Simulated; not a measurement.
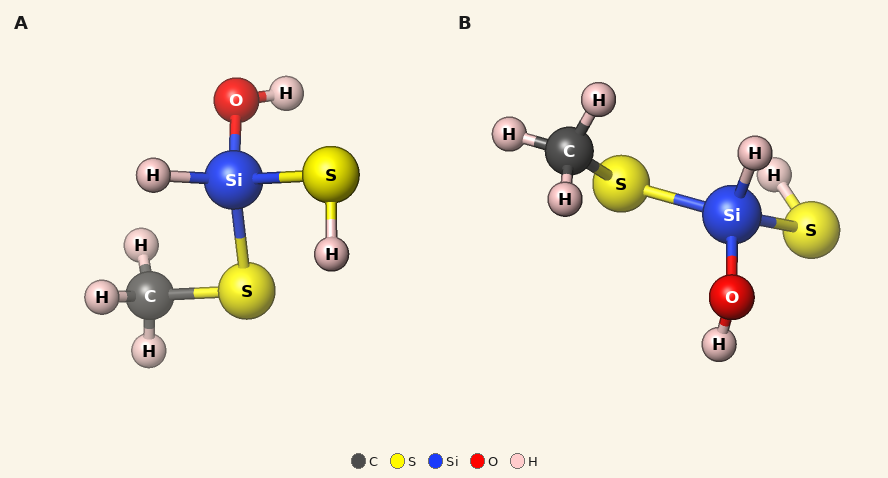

Atoms fade into the background with distance from the viewer. The computed structure is the end point of a PBE-D4/def2-SVP optimisation. No frequency run is at hand to confirm it as a minimum.

> Can A be turned into B by a rotation alone?

No. They are enantiomers, mirror images that no rotation superimposes: A is CS[Si@H](O)S (R), B is CS[Si@@H](O)S (S). Their energies are equal.

Time and hardware: the calculation behind this (11 atoms in its input) took 17 s of wall time on 4 threads of Arm Neoverse V1. The host was shared, so the time is rough. The program was a development build.
